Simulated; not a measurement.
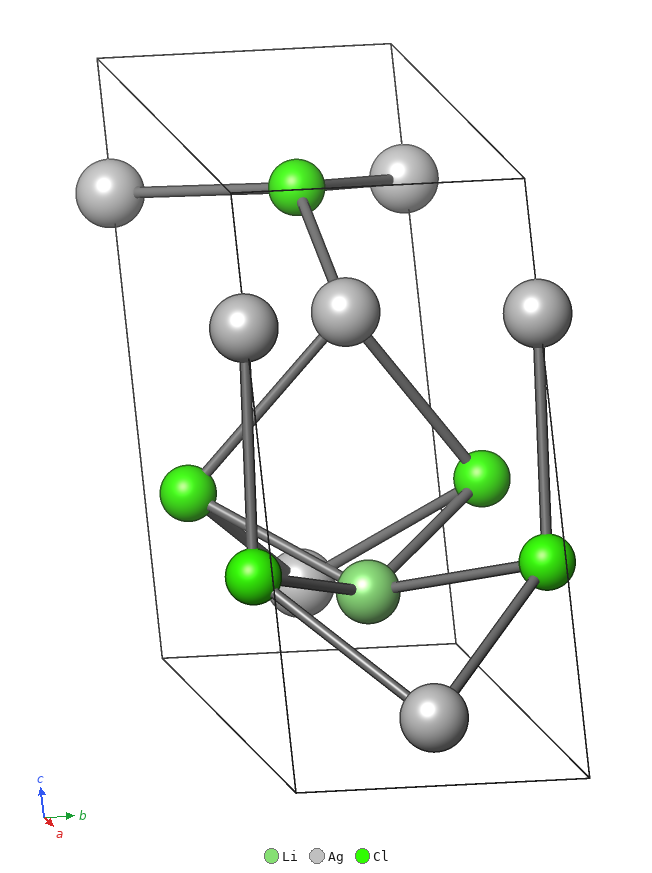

A ball-and-stick rendering, viewed slightly off an axis. The wireframe shows the conventional unit cell. Cell: a = 6.92 Å, b = 3.38 Å, c = 7.02 Å, α = 90.00°, β = 118.67°, γ = 90.00°.

The initial geometry was a structure type filled with these elements by a generator (whether the compound takes this form wasn't checked). Earlier steps of the study may have refined or changed the cell and positions. It went into a calculation with the program.

In words:

The formula is LiAg$_{3}$Cl$_{3}$. Space group: Pm (No. 6). Lattice: primitive monoclinic. The cell has 7 atoms, namely 1 Li, 3 Ag, 3 Cl. The neighbours of Li are five Cl at about 2.4 to 2.5 Å. Cl takes three kinds of site: 1b with three Ag and one Li (about 2.7 Å to Ag, 2.4 Å to Li); 1a with three Ag and two Li (about 2.8 Å to Ag, 2.5 Å to Li); 1a with four Ag and two Li in a distorted trigonal prismatic arrangement (about 2.8 to 2.9 Å to Ag, 2.5 Å to Li). Not all metal-metal contacts are counted. With all bonds counted the structure is a three-dimensional framework. Leaving out the bonds to Li, what remains is AgCl chains along [010].

The numbers come from an electronic-structure code, DFT PBE, scalar-relativistic, plane waves, PAW, using a 420 eV plane-wave basis, k-points about 0.17 Å⁻¹ apart, Gaussian smearing of 0.1 eV, no spin polarisation.

Does it come out as a metal, or with a gap?

A metal: bands cross the Fermi level.

What are the atomic charges by Bader's partition?

Li +0.89 e; Ag +0.33 to +0.40 e; Cl -0.69 to -0.62 e.

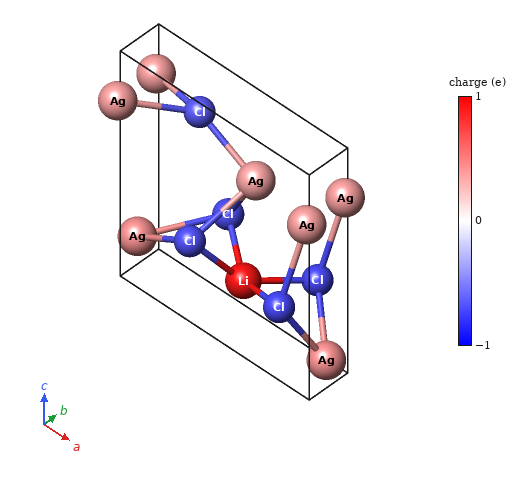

The atoms coloured by those charges. The run's cell of 7 atoms is drawn, so axes and origin can differ from the first picture.

Can this geometry be taken as optimised?

Yes. The largest force is 0.01 eV/Å. The pressure is 0.0 GPa, close to zero.

Run time: the PBE single point behind this (7 atoms in its input) took 8 min of wall time on one thread of Arm Neoverse V1, with a peak memory of 1.5 GiB. Launch command: `dft run input.yaml --threads 1 --pin off --max-ram 2560MiB --backend cpu --events-out ev --progress --plain --runs-dir out`. The host was shared, and the program was a development build.
